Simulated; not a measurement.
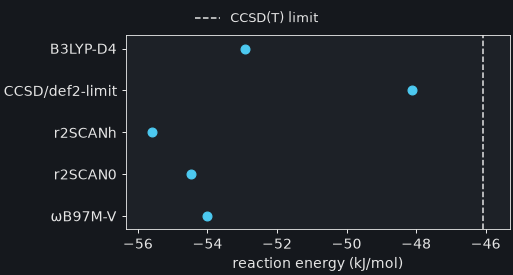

Electronic reaction energy of TiNH₅O₃ ([NH2][Ti]([OH])([OH])[OH]) + HF (F) → TiNH₄O₂F ([NH2][Ti]([OH])([OH])[F]) + H₂O (O) (SMILES in brackets) at several levels (functionals in def2-TZVPP unless a basis is named), isolated molecules at PBE0-D4 triple-zeta geometries, minima by their frequencies, no zero-point or thermal terms. The line is frozen-core CCSD(T) at the basis limit (MP2 extrapolated from triple and quadruple zeta, plus CCSD(T) less MP2 in a smaller set). No dispersion term is added to r2SCANh and r2SCAN0.

### Which level comes closest to the line (CCSD(T) limit), and which misses most?

Closest CCSD/def2-limit (−48.1 kJ/mol), against −46.1 kJ/mol; farthest r2SCANh (−55.6 kJ/mol).

### What do zero-point energy and temperature add?

Zero-point change 2.4 kJ/mol; at 298.15 K and 1 bar the CCSD(T) limit plus thermal terms gives an enthalpy of reaction of −43.6 and a free energy of −46.8 kJ/mol (harmonic PBE0-D4 modes, ideal gas).

Note: no scalar relativity up to krypton; outer-core shells are correlated without core-valence functions, which makes the correlated values less sure.
